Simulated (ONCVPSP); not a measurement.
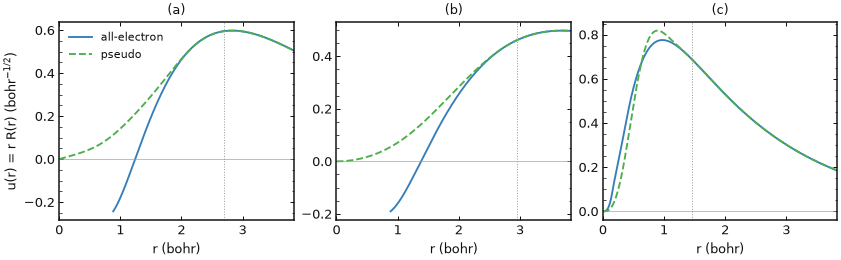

Pseudo-waves (dashed) against the all-electron radial functions (solid). Dotted lines mark the matching radii. The all-electron curves start outside the innermost oscillations, which aren't drawn.

ONCVPSP 4.0.1, LDA (Perdew-Wang 92), scalar-relativistic. The levels are (a) -5.37 eV, (b) -2.16 eV, (c) -5.70 eV.

Which element and which shells are these?

Titanium (Ti), core [Ar], valence 3d2 4s1 4p1 (neutral): (a) 4s, (b) 4p, (c) 3d.

Are the pseudo-waves norm-conserving?

Yes. The ONCV scheme keeps the all-electron norm inside the radius.

Timing: the ONCVPSP run behind this took 4.8 s on one thread (processor not recorded).
